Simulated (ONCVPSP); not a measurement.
## Pseudopotential generation, with input and output: Ta

System: tantalum (Ta, Z = 73), core [Kr] 4d10 4f14, reference valence 5s2 5p6 5d3 6s1 (an ion of charge +1), valence charge 13.
Method: ONCV potential, LDA (Perdew-Wang 92), scalar-relativistic, made with ONCVPSP 4.0.1.

What the run reported:

```tsv
quantity	value
outcome	ended with an error
hardware	1 CPU thread, shared host
```

What went wrong:

The generator stopped with the message “ERROR pspot: first pseudo wave function has node, program will stop”. In words: the optimised pseudo-wave of the first projector has a node, so the radial equation cannot be inverted for a potential. It was at work on the s channel when it stopped.

The input:
```
# ATOM AND REFERENCE CONFIGURATION
# atsym  z   nc   nv     iexc    psfile
  Ta 73.00   10    4  -001012      upf
#
#   n    l    f
    1    0    2.00
    2    0    2.00
    2    1    6.00
    3    0    2.00
    3    1    6.00
    3    2   10.00
    4    0    2.00
    4    1    6.00
    4    2   10.00
    4    3   14.00
    5    0    2.00
    5    1    6.00
    5    2    3.00
    6    0    1.00
#
# PSEUDOPOTENTIAL AND OPTIMIZATION
# lmax
    2
#
#   l,   rc,      ep,       ncon, nbas, qcut
    0    1.40    0.00    4    7    8.30
    1    1.70    0.00    4    9    9.80
    2    2.25    0.00    3    8    6.70
#
# LOCAL POTENTIAL
# lloc, lpopt,  rc(5),   dvloc0
    4    5    1.30    4.00
#
# VANDERBILT-KLEINMAN-BYLANDER PROJECTORs
# l, nproj, debl
    0    2    3.00
    1    2    3.10
    2    2    2.10
#
# MODEL CORE CHARGE
# icmod, fcfact, rcfact
    3    2.50    1.15
#
# LOG DERIVATIVE ANALYSIS
# epsh1, epsh2, depsh
   -4.00    5.00    0.02
#
# OUTPUT GRID
# rlmax, drl
    6.00    0.01
#
# TEST CONFIGURATIONS
# ncnf
    4
# nvcnf
#   n    l    f
    4
    5    0    2.00
    5    1    6.00
    5    2    3.00
    6    0    2.00
#
    4
    5    0    2.00
    5    1    6.00
    5    2    3.00
    6    0    0.00
#
    4
    5    0    2.00
    5    1    6.00
    5    2    2.00
    6    0    0.00
#
    5
    5    0    2.00
    5    1    6.00
    5    2    3.00
    6    0    1.00
    6    1    1.00
#
```

Command:
```bash
oncvpsp.x < Ta.dat > Ta.out
```

The program's output (extracts):
```
ONCVPSP  (Optimized Norm-Conservinng Vanderbilt PSeudopotential)
scalar-relativistic version 4.0.1

#   n    l    f        energy (Ha)
    1    0    2.00    -2.4740403E+03
    2    0    2.00    -4.2533031E+02
    2    1    6.00    -3.7290094E+02
    3    0    2.00    -9.7623139E+01
    3    1    6.00    -8.2031986E+01
    3    2   10.00    -6.3810056E+01
    4    0    2.00    -2.0092438E+01
    4    1    6.00    -1.4975727E+01
    4    2   10.00    -8.4266347E+00
    4    3   14.00    -1.1842873E+00
    5    0    2.00    -2.9578434E+00
    5    1    6.00    -1.7221315E+00
    5    2    3.00    -3.9533187E-01
    6    0    1.00    -4.3753262E-01

Reference configufation results
  iterations    35
  all-electron total energy (Ha)   -1.55950247D+04

Begin loop to  construct optimized pseudo wave functions
and semi-local pseudopoentials for all angular momenta

Calculating optimized projector #   1

 for l=   0

    Fraction of norm inside rc  0.814713
    Optimizing pswf for qcut=   8.30 a_B^-1,  ecut=  34.46 Ha
    Residual kinetic energy error=  1.56D-05 Ha
 ERROR pspot:  first pseudo wave function has node,          program will stop
 ERROR pspot: try changing psp parameters for this l
```

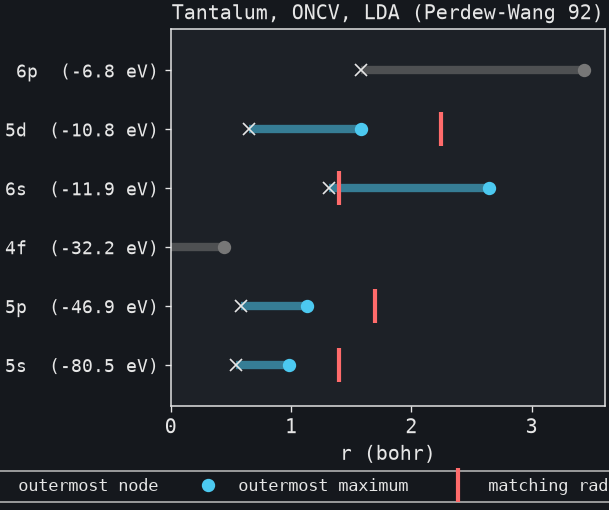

Fig. 1: Outer shells of the all-electron reference atom: each bar runs from the outermost node (or the nucleus) to the outermost maximum of u(r); the tick is the radius chosen for the pseudo-wave. Shells without a tick have no pseudo-wave of their own. Levels, nodes and maxima are from ld1.x, scalar-relativistic.

- Radii against the shells: 5s: 1.40 bohr, outside the maximum; 5p: 1.70 bohr, outside the maximum; 6s: 1.40 bohr, between node and maximum; 5d: 2.25 bohr, outside the maximum.

Cost: the ONCVPSP run behind this lasted 0.23 s of wall time on one thread (processor not recorded).
